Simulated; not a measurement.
# Si: one crystal, several gaps

Si, cubic, space group Fd3̄m (No. 227), a = 5.444 Å. Every run used the same cell, in the unnamed code. It was relaxed with r²SCAN.

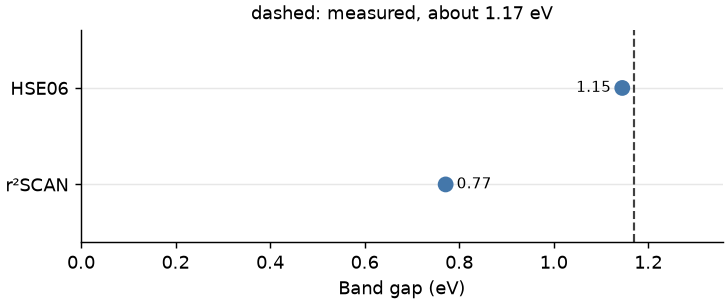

r²SCAN gives the smallest gap, 0.77 eV, and HSE06 the largest, 1.15 eV. Beside the measured gap of about 1.17 eV, r²SCAN lies 34 % too low and HSE06 2 % too low. Both place the valence top at Γ and the conduction bottom between Γ and X.

Unless a measurement is named, the values are calculated.

Measured cost of this study's runs, whether or not they are used above (unnamed code, r2SCAN, Si, 2 atoms, cutoff 500 eV), all on 4 threads of Intel Xeon at 2.50GHz (Skylake/Cascade Lake), shared host:

| run | k-mesh | dense mesh | runs | wall time |
| --- | --- | --- | --- | --- |
| SCF | 6×6×6 | – | 1 | 1.5 s |
| cell relaxation | 8×8×8 | – | 2 | 3.3 to 5.5 s each |
| SCF, dense-mesh levels and bands, from a saved state | 8×8×8 | 14×14×14 | 1 | 3.5 s |
| SCF and states at listed k-points, from a saved state | 8×8×8 | – | 3 | 2 to 3.2 s each |

Each time is that of one step. Some steps read the files of earlier runs, which need not all be listed here.
